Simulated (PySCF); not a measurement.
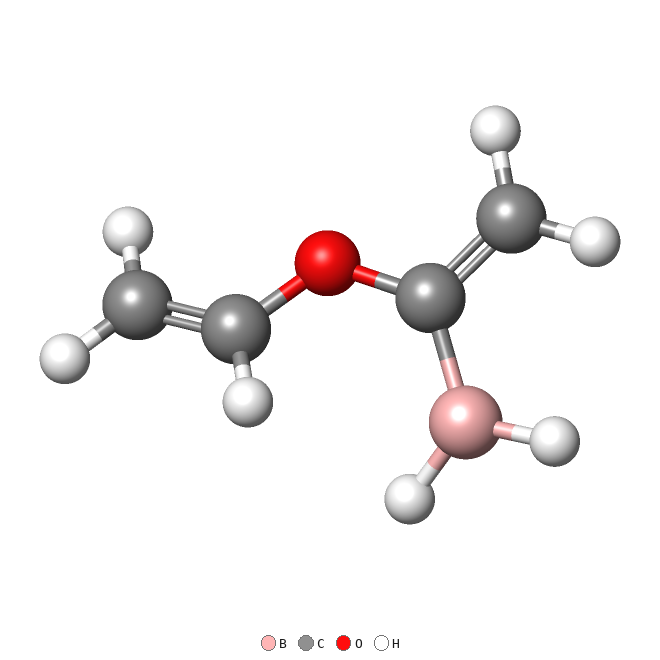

(Drawn from a calculation with PySCF.)

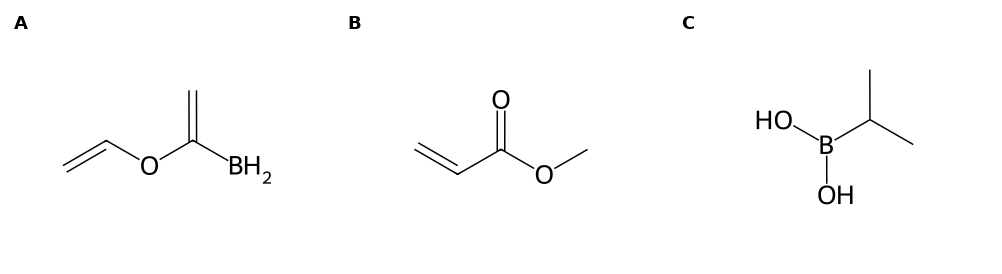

Question: Which structural formula matches the 3D model?

Answer: A, `BC(=C)OC=C`.

Time and hardware: 3 timed runs behind this (inputs of 12 to 15 atoms) needed 46 to 66 s of wall time each, on one thread (processor not recorded).
